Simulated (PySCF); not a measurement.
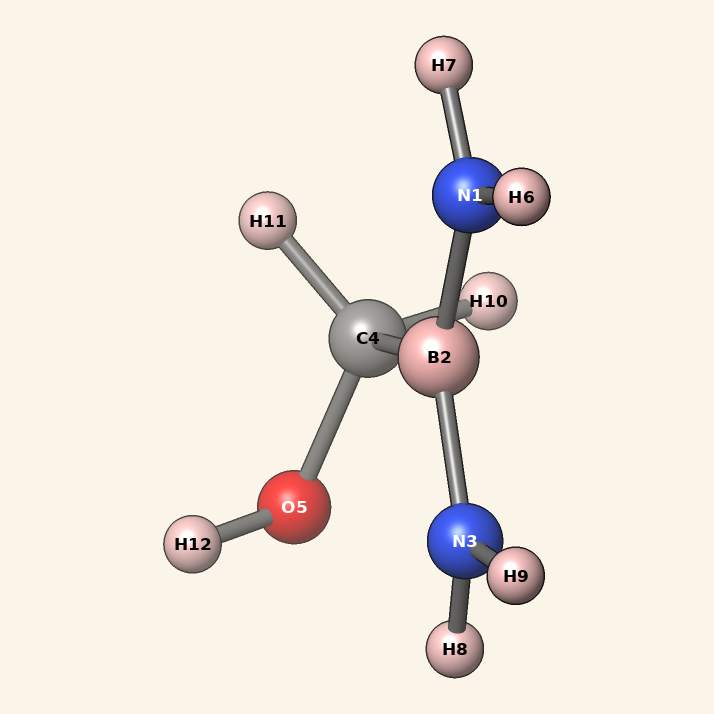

C4 lies behind B2. The molecule seen a little off the B2–C4 bond, B2 in front. Distant atoms are faded towards the background colour. Computed geometry: PBE0-D3(BJ)/def2-SVP optimisation. No frequency run is at hand to confirm it as a minimum.

### What is the torsion angle N1–B2–C4–O5? The sign is positive where the front bond must turn clockwise to cover the back bond.

−164°, antiperiplanar (anti).

Run time: the PBE0-D3(BJ)/def2-SVP geometry optimisation behind this (12 atoms in its input) took 33 s on one thread of Arm Neoverse V2, with a peak memory of 0.43 GiB. The host was shared with other jobs.
